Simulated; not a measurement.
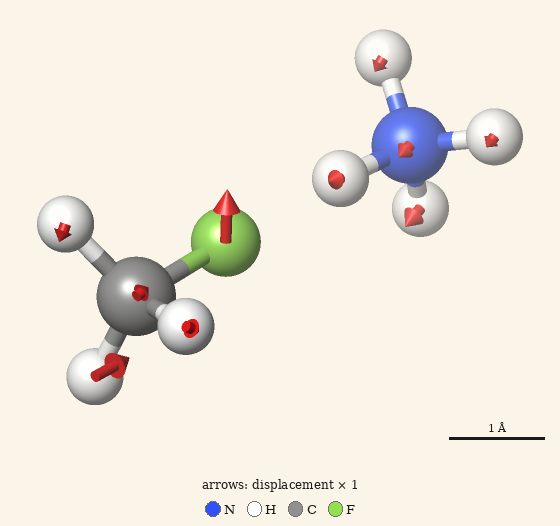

This is a relaxation of CH7FN (charge +1) (coarse preliminary run). The starting structure is drawn; red arrows show the displacements, at their true length. The two geometries are superimposed by the best rigid fit.

The picture is a ball-and-stick view, seen from a free direction.

All numbers below come from RKS PBE-D4/def2-SVP. Settings: force threshold 0.03 eV/Å; at most 250 steps.

> What did the optimiser do to the structure, and how much energy did it gain?

After 9 accepted moves (11 points after the start) the energy has fallen by 0.127 eV. Largest force component: 1.4 eV/Å at the start, 0.015 eV/Å at the end. The line search rejected the trial steps at points 5, 8 of the run, counted from 0. The forces were under the threshold at step 9 (counted from 0), but the run went on from there. The F atom moves most after the best rigid fit: 0.59 Å. By element the largest moves are F 0.59 Å, H 0.57 Å, C 0.20 Å, N 0.20 Å. Near-neighbour distances that change, for instance: C–F 1.391 → 1.427 Å, H–N 1.041 → 1.071 Å, C–H 1.087 → 1.107 Å, H–N 1.027 → 1.035 Å. Cost: 6.5 s on 4 threads of Arm Neoverse V2, with other jobs on the host.
